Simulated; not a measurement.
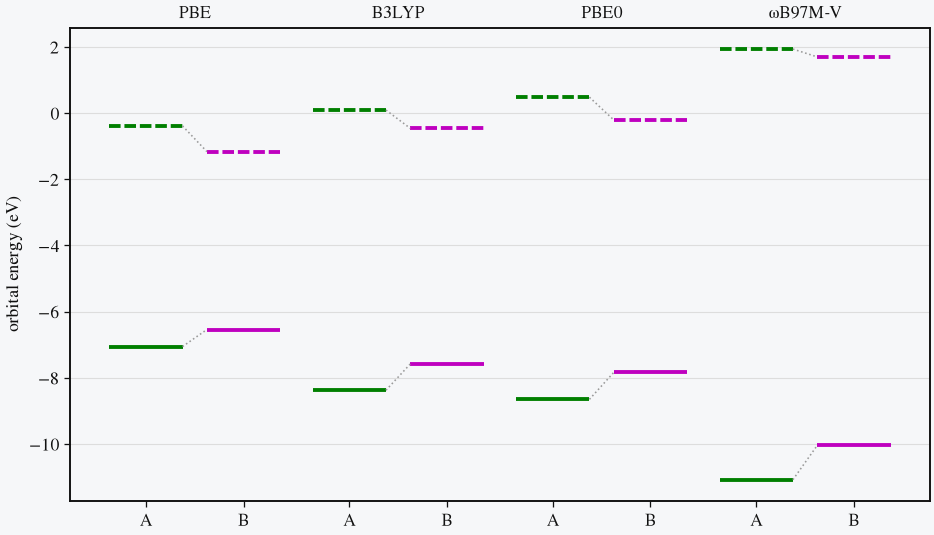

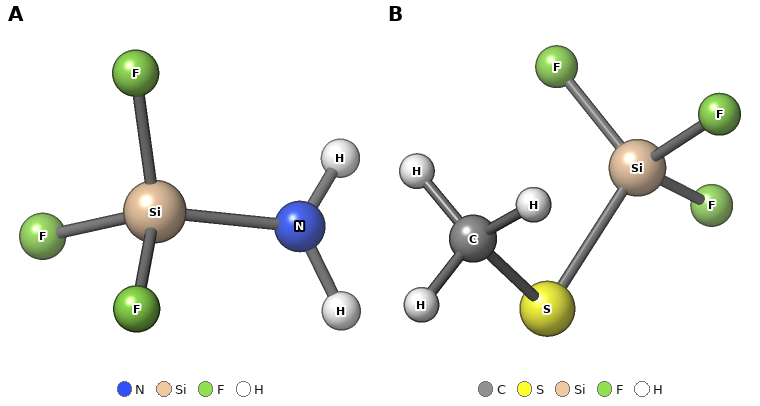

One change: A, SiNH₂F₃ (SMILES N[Si](F)(F)F), becomes B, CH₃F₃SSi (SMILES CS[Si](F)(F)F). NH₂ on Si is replaced by CH₃S (bound through S). HOMO (solid) and LUMO (dashed) computed in def2-TZVPP at PBE0-D4/def2-TZVP geometries, both minima by their frequencies, gas phase. Empty levels above zero depend strongly on the basis.

What does the change do to HOMO and LUMO?

PBE: the HOMO rises by 0.52 eV, the LUMO falls by 0.78 eV, and the separation goes from 6.67 to 5.38 eV. B3LYP: the HOMO rises by 0.80 eV, the LUMO falls by 0.55 eV, and the separation goes from 8.47 to 7.11 eV. PBE0: the HOMO rises by 0.82 eV, the LUMO falls by 0.69 eV, and the separation goes from 9.13 to 7.62 eV. ωB97M-V: the HOMO rises by 1.04 eV, the LUMO falls by 0.24 eV, and the separation goes from 13.01 to 11.74 eV.

Do the functionals agree on the effect?

They agree on the direction for both levels; the HOMO shift lies between 0.52 and 1.04 eV and the LUMO shift between −0.78 and −0.24 eV, while the separations themselves differ by up to 6.4 eV between functionals.
